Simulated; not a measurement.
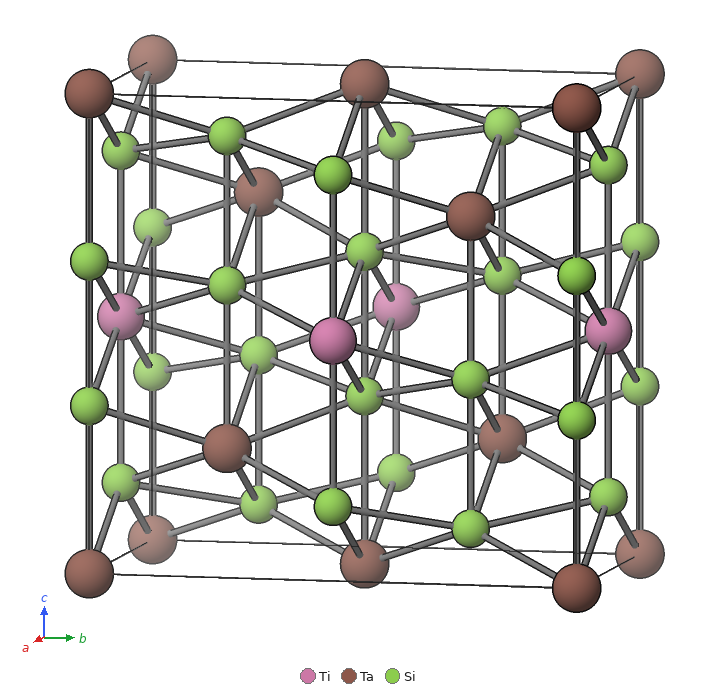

Figure: ball-and-stick view slightly off an axis. The conventional unit cell is drawn as a box.

Ta$_{3}$TiSi$_{8}$, space group C222 (No. 21), a = 4.800 Å, b = 8.682 Å, c = 8.392 Å, α = 90.00°, β = 90.00°, γ = 90.00°. The structure was taken from a structure type filled with these elements by a generator (whether the compound takes this form wasn't checked). Earlier steps of the study, as a rule a relaxation of our own, may have changed the cell and positions, so they can lie some per cent off the listed ones. It was run through an electronic-structure code as a DFT input.

This one geometry was computed with an electronic-structure code (DFT, plane waves, PAW) at three levels of theory: LDA, PBE and r2SCAN.

### Which level gives the highest pressure at this volume, and what does that say about its equilibrium volume?

Highest: PBE (0.0 GPa), which points to the largest equilibrium volume. Lowest, with the smallest volume: LDA (-7.7 GPa). Levels within 0.5 GPa of each other can't be told apart.

### How does the band gap change with the level of theory?

All levels give a metal.

### Collect the results in a table.

| level | cutoff (eV) | k-mesh of the run's cell | gap (eV) | pressure (GPa) |
| --- | --- | --- | --- | --- |
| LDA | 420 | 10×10×6 | metal | -7.7 |
| PBE | 420 | 10×10×6 | metal | 0.0 |
| r2SCAN | 500 | 10×10×6 | metal | -3.0 |

Gaps are taken on the k-mesh, the band path or extra points of each run.

Wall times with 12 atoms in the input: LDA single point, 3.1 min; PBE single point, 3.4 min; r2SCAN single point, 5.6 min. They ran on 4 threads of Intel Xeon at 2.5 GHz (Skylake/Cascade Lake). Launch command: `dft run input.yaml --threads 4 --pin off --max-ram 8192MiB --backend cpu --events-out ev --progress --plain --runs-dir out`. Each time covers all that its run computed. The hosts were shared with other jobs. The program was a development build.
